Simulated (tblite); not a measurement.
# C5H10S2Si2: geometry relaxation

C5H10S2Si2, computed with GFN2-xTB geometry optimisation, gas phase (tblite 0.8.0).

It belongs to a series of runs on one base structure; here: S inserted into a Si-C bond.

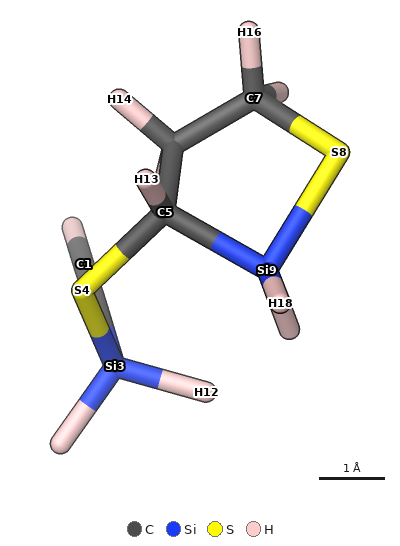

*The input geometry (stick view, seen at a tilt; atoms are numbered from 1 in the order of the input).*

Input
```
{"job": {"kind": "relax", "xc": "GFN2-xTB", "basis": "xTB"}, "charge": 0, "multiplicity": 1}
C      3.108100     1.838000     0.209900
C      2.724100     0.715000     0.006300
Si     2.204500    -1.022900    -0.275600
S      0.529800    -1.039300    -1.622700
C     -1.002200    -0.565000    -0.775100
C     -1.020200     0.829500    -0.327000
C     -1.995300     1.149000     0.710600
S     -2.591400    -0.288200     1.610300
Si    -1.235400    -1.707900     0.660400
H      3.418800     2.848700     0.376700
H      3.367100    -1.725100    -0.848200
H      1.840100    -1.635900     1.009400
H     -1.831600    -0.689000    -1.512400
H     -1.183000     1.492300    -1.202600
H     -0.006500     1.090200     0.062300
H     -2.838400     1.757200     0.360900
H     -1.495800     1.780600     1.493600
H     -1.904600    -2.964500     0.308800
H     -0.098000    -1.853400     1.534400
```

The first line tells a small driver script what to run in tblite; the rest is the geometry in Å.

Run as:
```bash
OMP_NUM_THREADS=1 python <driver script> task.json out
```

Output
```
step      E/eV     max force
  0    -699.47163    3.147
  1    -699.71038    1.101
  2    -699.76697    0.585
  3    -699.79146    2.594
  4    -699.83400    0.752
  5    -699.85279    0.521
  6    -699.88469    0.286
  7    -699.89812    0.363
  8    -699.90874    0.353
  9    -699.91764    0.210
 10    -699.92582    0.260
 11    -699.93377    0.283
 12    -699.94246    0.290
 13    -699.95097    0.250
 14    -699.95832    0.191
 15    -699.96399    0.202
 16    -699.96844    0.160
 17    -699.97249    0.159
 18    -699.97727    0.208
 19    -699.98377    0.214
 20    -699.99263    0.264
 21    -700.00360    0.284
 22    -700.01382    0.227
 23    -700.02124    0.178
 24    -700.02727    0.157
 25    -700.03271    0.175
 26    -700.03861    0.201
 27    -700.04691    0.237
 28    -700.05802    0.301
 29    -700.06899    0.257
 30    -700.07715    0.203
 31    -700.08309    0.187
 32    -700.08948    0.256
 33    -700.09790    0.310
 34    -700.10570    0.292
 35    -700.11366    0.201
 36    -700.11913    0.186
 37    -700.12164    0.165
 38    -700.12661    0.177
 39    -700.12943    0.121
 40    -700.13097    0.073
 41    -700.13175    0.062
 42    -700.13265    0.069
 43    -700.13376    0.083
 44    -700.13492    0.062
 45    -700.13581    0.056
 46    -700.13645    0.057
 47    -700.13703    0.048
 48    -700.13762    0.048
 49    -700.13812    0.055
 50    -700.13852    0.052
 51    -700.13892    0.047
 52    -700.13940    0.053
 53    -700.13995    0.055
 54    -700.14042    0.055
 55    -700.14079    0.046
 56    -700.14117    0.058
 57    -700.14162    0.067
 58    -700.14207    0.047
 59    -700.14238    0.038
 60    -700.14262    0.037
 61    -700.14293    0.045
 62    -700.14334    0.054
 63    -700.14376    0.040
 64    -700.14405    0.034
 65    -700.14427    0.040
 66    -700.14453    0.041
 67    -700.14488    0.046
 68    -700.14522    0.045
 69    -700.14543    0.028
 70    -700.14555    0.023
 71    -700.14565    0.021
 72    -700.14578    0.031
 73    -700.14592    0.033
 74    -700.14604    0.027
 75    -700.14614    0.024
 76    -700.14624    0.022
 77    -700.14633    0.027
 78    -700.14642    0.021
 79    -700.14651    0.023
 80    -700.14661    0.028
 81    -700.14673    0.029
 82    -700.14687    0.037
 83    -700.14701    0.036
 84    -700.14716    0.029
 85    -700.14733    0.041
 86    -700.14750    0.037
 87    -700.14765    0.025
 88    -700.14778    0.028
 89    -700.14792    0.029
 90    -700.14808    0.042
 91    -700.14826    0.039
 92    -700.14840    0.024
 93    -700.14849    0.023
 94    -700.14857    0.024
 95    -700.14865    0.025
 96    -700.14874    0.021
 97    -700.14882    0.022
 98    -700.14889    0.020
 99    -700.14895    0.021
100    -700.14901    0.018
101    -700.14907    0.019
102    -700.14913    0.018
103    -700.14918    0.020
104    -700.14924    0.017
105    -700.14929    0.018
106    -700.14934    0.041
107    -700.14936    0.054
108    -700.14940    0.012
109    -700.14943    0.018
110    -700.14945    0.022
111    -700.14949    0.016
112    -700.14952    0.013
113    -700.14955    0.012
114    -700.14959    0.016
115    -700.14964    0.021
116    -700.14972    0.029
117    -700.14984    0.032
118    -700.14994    0.023
119    -700.14999    0.013
120    -700.15001    0.012
121    -700.15003    0.011
122    -700.15006    0.016
123    -700.15012    0.021
124    -700.15020    0.024
125    -700.15027    0.023
126    -700.15033    0.016
127    -700.15038    0.019
128    -700.15046    0.027
129    -700.15060    0.033
130    -700.15078    0.031
131    -700.15094    0.029
132    -700.15104    0.029
133    -700.15112    0.024
134    -700.15123    0.026
135    -700.15140    0.027
136    -700.15158    0.024
137    -700.15173    0.025
138    -700.15185    0.035
139    -700.15197    0.041
140    -700.15211    0.041
141    -700.15228    0.035
142    -700.15242    0.025
143    -700.15251    0.027
144    -700.15262    0.021
145    -700.15270    0.020
146    -700.15277    0.018
147    -700.15285    0.023
148    -700.15294    0.026
149    -700.15306    0.026
150    -700.15318    0.023
151    -700.15327    0.022
152    -700.15333    0.021
153    -700.15338    0.018
154    -700.15343    0.025
155    -700.15348    0.021
156    -700.15352    0.032
157    -700.15354    0.014
158    -700.15356    0.011
159    -700.15358    0.014
160    -700.15360    0.014
161    -700.15361    0.010
```

Trajectory as extended XYZ (Å, eV, eV/Å), 6 of the 162 frames kept, from step=0 to step=161
```
19
Properties=species:S:1:pos:R:3:forces:R:3 step=0 energy=-699.47163
C     3.1081    1.8380    0.2099    0.0610   0.5230   0.0540
C     2.7241    0.7150    0.0063    0.1430   0.4480   0.1520
Si    2.2045   -1.0229   -0.2756    0.4150  -0.3060   0.2420
S     0.5298   -1.0393   -1.6227    0.3390  -0.2250  -0.9420
C    -1.0022   -0.5650   -0.7751   -0.4500  -1.0420  -1.1180
C    -1.0202    0.8295   -0.3270    2.1850   1.8550  -1.2990
C    -1.9953    1.1490    0.7106   -0.6690   1.7020   1.9630
S    -2.5914   -0.2882    1.6103   -0.2280  -1.0080   0.2840
Si   -1.2354   -1.7079    0.6604   -1.4770  -0.3200   1.0810
H     3.4188    2.8487    0.3767   -0.1660  -0.6040  -0.1010
H     3.3671   -1.7251   -0.8482   -0.4740   0.1010  -0.1240
H     1.8401   -1.6359    1.0094    0.1710   0.1080  -0.1900
H    -1.8316   -0.6890   -1.5124    0.6620  -0.2800   0.1930
H    -1.1830    1.4923   -1.2026    0.1610  -0.1280   0.2790
H    -0.0065    1.0902    0.0623   -0.3420  -0.1550  -0.2460
H    -2.8384    1.7572    0.3609   -0.0890  -0.4590  -0.0150
H    -1.4958    1.7806    1.4936   -0.4610  -0.3180  -0.4610
H    -1.9046   -2.9645    0.3088    0.1500   0.2580   0.0510
H    -0.0980   -1.8534    1.5344    0.0700  -0.1500   0.1970
19
Properties=species:S:1:pos:R:3:forces:R:3 step=32 energy=-700.08948
C     3.0562    1.9513    0.1794   -0.0240  -0.0450  -0.0180
C     2.7748    0.8078   -0.0700   -0.0210  -0.0130   0.0050
Si    2.3322   -0.9572   -0.4193   -0.0470  -0.0180   0.0740
S     0.5539   -1.1464   -1.6241    0.0200  -0.0730  -0.0640
C    -0.9103   -0.6382   -0.6477    0.0710   0.1980  -0.1460
C    -0.7984    0.8064   -0.1707    0.0070   0.0520   0.0760
C    -2.0177    1.2014    0.6469   -0.0300  -0.1520   0.0390
S    -2.5349   -0.1657    1.7716    0.0100   0.0020   0.0920
Si   -1.4534   -1.7419    0.8065   -0.0780   0.1990  -0.0790
H     3.3082    2.9506    0.3959   -0.0120  -0.0200  -0.0170
H     3.3465   -1.5817   -1.2640   -0.1210   0.0600   0.0740
H     2.0678   -1.6206    0.8583    0.0410   0.0210  -0.0390
H    -1.7060   -0.7154   -1.3968    0.0130   0.0930  -0.0450
H    -0.7081    1.5019   -1.0099    0.0500  -0.0880  -0.0550
H     0.1032    0.9070    0.4366    0.0540  -0.0010   0.0850
H    -2.8660    1.4300    0.0028   -0.0540  -0.0850   0.0150
H    -1.8299    2.0598    1.2934    0.0470  -0.0690  -0.0940
H    -2.3289   -2.7959    0.3272   -0.0670  -0.0540   0.0080
H    -0.3991   -2.2439    1.6638    0.1410  -0.0070   0.0890
19
Properties=species:S:1:pos:R:3:forces:R:3 step=64 energy=-700.14405
C     2.9678    1.9427    0.1474   -0.0070  -0.0050  -0.0020
C     2.7053    0.7845   -0.0458    0.0090   0.0010  -0.0010
Si    2.2867   -0.9874   -0.3706   -0.0160  -0.0040  -0.0130
S     0.5606   -1.1581   -1.6455   -0.0220   0.0090  -0.0040
C    -0.8881   -0.5868   -0.6853   -0.0130   0.0030   0.0060
C    -0.7454    0.8259   -0.1377    0.0010   0.0080   0.0010
C    -2.0022    1.1699    0.6409    0.0150   0.0070   0.0040
S    -2.3521   -0.1390    1.8832   -0.0010  -0.0040   0.0240
Si   -1.4311   -1.7089    0.7600   -0.0050  -0.0130   0.0190
H     3.2023    2.9539    0.3217   -0.0060  -0.0030  -0.0030
H     3.3057   -1.6181   -1.1927    0.0180   0.0050   0.0080
H     2.0139   -1.6528    0.8993    0.0110   0.0120   0.0120
H    -1.6826   -0.5931   -1.4387    0.0230   0.0010  -0.0220
H    -0.5936    1.5494   -0.9440   -0.0150  -0.0170   0.0100
H     0.1189    0.8808    0.5307    0.0000  -0.0010  -0.0200
H    -2.8748    1.2382   -0.0101    0.0330   0.0030   0.0060
H    -1.8938    2.0996    1.1967   -0.0160  -0.0150  -0.0130
H    -2.3819   -2.7282    0.3428   -0.0120   0.0180  -0.0250
H    -0.3252   -2.2633    1.5275    0.0010  -0.0040   0.0130
19
Properties=species:S:1:pos:R:3:forces:R:3 step=97 energy=-700.14882
C     2.9278    1.9678    0.1153    0.0040   0.0040  -0.0020
C     2.6947    0.7992   -0.0505    0.0060   0.0080   0.0000
Si    2.2898   -0.9835   -0.3292   -0.0100   0.0090  -0.0060
S     0.5804   -1.1790   -1.6249   -0.0070  -0.0010  -0.0010
C    -0.8827   -0.5894   -0.6954   -0.0010  -0.0080  -0.0060
C    -0.7348    0.8238   -0.1513    0.0160  -0.0080  -0.0020
C    -1.9629    1.1602    0.6738    0.0100  -0.0070  -0.0010
S    -2.2451   -0.1405    1.9412    0.0020  -0.0060  -0.0130
Si   -1.4570   -1.7203    0.7334    0.0000  -0.0010   0.0060
H     3.1402    2.9876    0.2652    0.0010   0.0020  -0.0020
H     3.3250   -1.6311   -1.1169    0.0080  -0.0030   0.0020
H     2.0087   -1.6032    0.9621   -0.0160  -0.0020   0.0020
H    -1.6580   -0.5906   -1.4679   -0.0010  -0.0080  -0.0060
H    -0.6203    1.5471   -0.9631   -0.0060   0.0000   0.0000
H     0.1542    0.8864    0.4808    0.0070   0.0040   0.0210
H    -2.8584    1.2112    0.0542   -0.0010   0.0030   0.0090
H    -1.8456    2.0968    1.2147   -0.0070  -0.0010   0.0000
H    -2.4847   -2.6495    0.2834   -0.0040   0.0080   0.0000
H    -0.3812   -2.3839    1.4550   -0.0010   0.0090  -0.0020
19
Properties=species:S:1:pos:R:3:forces:R:3 step=129 energy=-700.15060
C     2.9498    2.0000    0.0628   -0.0010   0.0160  -0.0070
C     2.7015    0.8319   -0.0819   -0.0070  -0.0250  -0.0070
Si    2.2683   -0.9531   -0.3059    0.0260  -0.0080   0.0180
S     0.5833   -1.1838   -1.6266    0.0150   0.0010  -0.0190
C    -0.8812   -0.5952   -0.7024   -0.0050   0.0190   0.0110
C    -0.7199    0.8083   -0.1366   -0.0040   0.0110   0.0100
C    -1.9437    1.1417    0.6960    0.0000   0.0160  -0.0140
S    -2.2299   -0.1726    1.9457   -0.0020  -0.0310   0.0010
Si   -1.4739   -1.7435    0.7050   -0.0130   0.0130   0.0140
H     3.1734    3.0205    0.1910    0.0060  -0.0010  -0.0050
H     3.3165   -1.6536   -1.0300   -0.0090   0.0060   0.0090
H     1.9279   -1.5082    1.0019    0.0060   0.0010  -0.0120
H    -1.6533   -0.5758   -1.4779    0.0060  -0.0080  -0.0090
H    -0.6014    1.5431   -0.9380   -0.0010  -0.0070   0.0100
H     0.1692    0.8577    0.4978   -0.0080  -0.0100  -0.0040
H    -2.8398    1.2076    0.0790   -0.0110  -0.0010   0.0050
H    -1.8207    2.0703    1.2490    0.0030   0.0050   0.0010
H    -2.5221   -2.6409    0.2391   -0.0090   0.0020  -0.0050
H    -0.4137   -2.4451    1.4120    0.0090   0.0030   0.0020
19
Properties=species:S:1:pos:R:3:forces:R:3 step=161 energy=-700.15361
C     3.0276    2.0321   -0.0918   -0.0050  -0.0070   0.0010
C     2.7499    0.8622   -0.1339    0.0010   0.0090   0.0030
Si    2.2671   -0.9202   -0.2410   -0.0020   0.0030  -0.0020
S     0.6127   -1.1503   -1.6021   -0.0010  -0.0010   0.0000
C    -0.8734   -0.5770   -0.6995    0.0000  -0.0010  -0.0010
C    -0.7204    0.8006   -0.0717    0.0000   0.0020   0.0000
C    -1.9645    1.1080    0.7407   -0.0010   0.0000   0.0010
S    -2.2938   -0.2563    1.9269   -0.0010   0.0010  -0.0030
Si   -1.5115   -1.7776    0.6432    0.0020  -0.0040   0.0010
H     3.2807    3.0529   -0.0479    0.0010  -0.0040  -0.0020
H     3.3105   -1.7044   -0.8797    0.0030  -0.0020  -0.0020
H     1.8620   -1.3829    1.0833    0.0010   0.0010   0.0030
H    -1.6201   -0.5219   -1.4976   -0.0010  -0.0010   0.0000
H    -0.5747    1.5673   -0.8371    0.0000   0.0030  -0.0010
H     0.1508    0.8164    0.5886    0.0030  -0.0010   0.0020
H    -2.8443    1.2053    0.1045   -0.0010   0.0010   0.0000
H    -1.8503    2.0123    1.3348    0.0000  -0.0010   0.0010
H    -2.5517   -2.6498    0.1149    0.0020   0.0050   0.0010
H    -0.4664   -2.5075    1.3453    0.0010  -0.0010  -0.0010
```

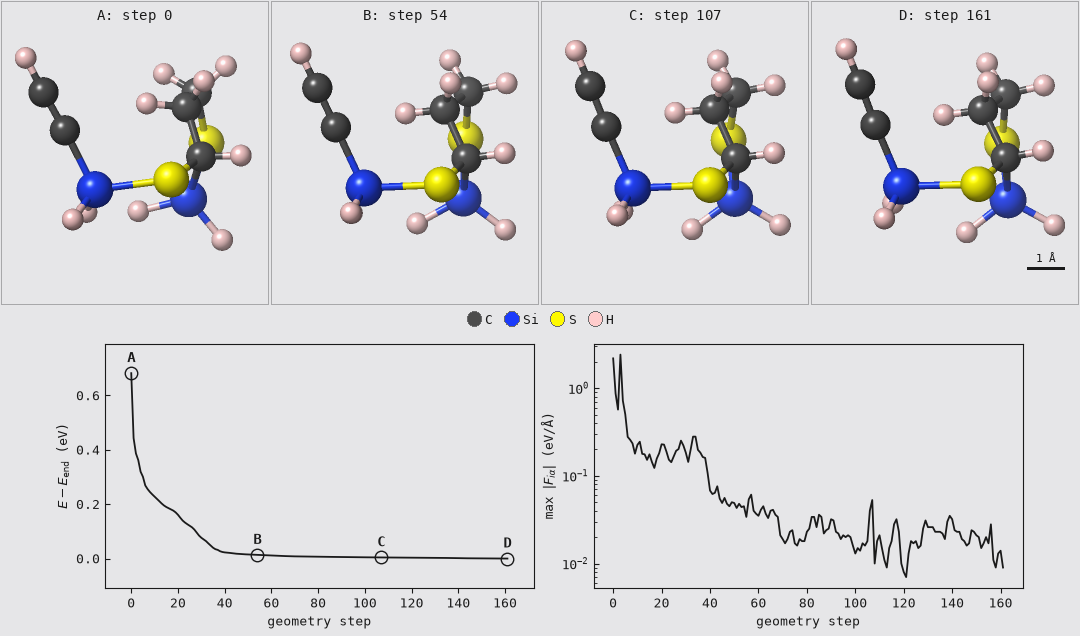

*Frames of the relaxation (ball-and-stick view, seen at a tilt) above the curves, on which the letters mark them (steps are counted from 0).*

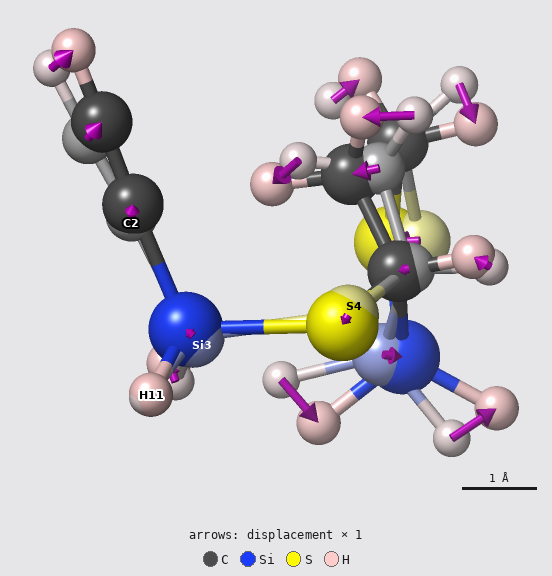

*Start (faint) and end (solid) with the displacements as pink arrows, at true length (ball-and-stick view, seen at a tilt). The two geometries are laid on each other by the best rigid fit.*

The energy falls by 0.682 eV in 161 geometry steps. The largest force component goes from 2.2 to 0.009 eV/Å. The atom that moves furthest after the best rigid fit is H19 (0.78 Å). By element the largest moves are H 0.78 Å, S 0.42 Å, C 0.39 Å, Si 0.29 Å. Among the contacts that change: C5–Si9 1.850 → 1.911 Å, C5–C6 1.465 → 1.522 Å, S8–Si9 2.181 → 2.139 Å, C7–S8 1.797 → 1.838 Å. Among the angles that change: S4–Si3–H11 111.6° → 102.5°, S4–C5–Si9 107.9° → 114.9°, C5–C6–C7 115.7° → 108.8°. (Atoms are counted from 1 in the order of the input.)

Key numbers

- outcome: converged
- total energy: −700.1536 eV
- hardware: 1 CPU thread, shared host
- wall time: 3.4 s
- peak memory: 0.18 GiB

Hardware used: one thread of Arm Neoverse N1. The machine was shared with other jobs.
